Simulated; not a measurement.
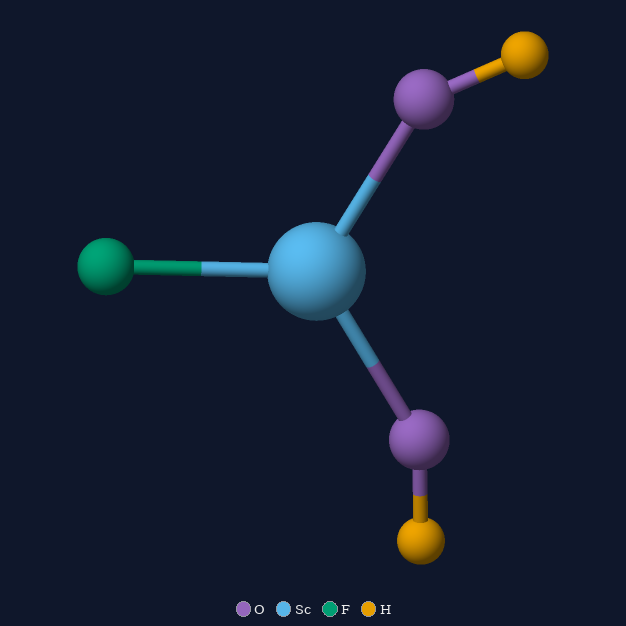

Charge 0, singlet. The computed structure is the end point of a PBE-D4/def2-SVP optimisation. No frequency run is at hand to confirm it as a minimum.

Identify the structure.

Formula FH₂O₂Sc. Its SMILES string is `[OH][Sc]([OH])[F]`. This geometry has Cs symmetry. All atoms lie on one plane. Coordination: 2 O bent; 1 Sc trigonal planar.

Time and hardware: the calculation behind this (6 atoms in its input) needed 16 s (wall time) on 4 threads (processor not recorded). The program was a development build.
